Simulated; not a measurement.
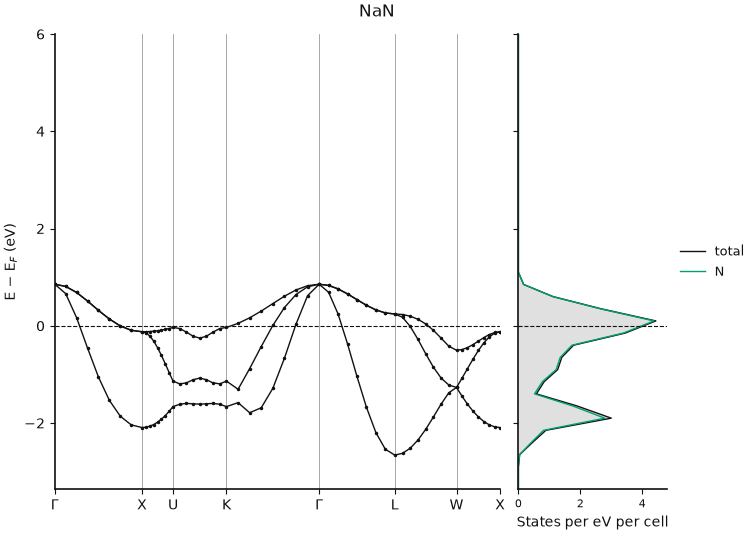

Band structure and density of states. Energies are counted from the Fermi level. The path runs straight from each named point to the next. The partial curves are projected on Löwdin-orthogonalised atomic shells.

Q: What lattice type does the k path imply?

A: A face-centred cubic lattice: the path Γ–X–U–K–Γ–L–W–X runs through the special points of its Brillouin zone.

The material is NaN, space group Fm-3m, 2 atoms in the cell.

Computed with an electronic-structure code: DFT with r2SCAN, PAW plane waves, no spin polarisation, 10×10×10 k mesh, 500 eV cutoff, Methfessel-Paxton smearing of 0.035 eV.

Q: Metal, semiconductor or insulator?

A: A metal: 3 bands cross the Fermi level along this path.

Q: What is the density of states at the Fermi level?

A: The density of states at the Fermi level is about 3.9 per eV and cell (mean within 0.25 eV), or 2 per atom.

The structure was built from a prototype or by substitution, so it need not be a known phase. The cell is at 16 GPa in this functional. The run has no spin polarisation, and a density of states this high at the Fermi level may favour a magnetic state.

The run behind this (2 atoms in its input) took 10 s of wall time on one thread (processor not recorded). The program was a development build.
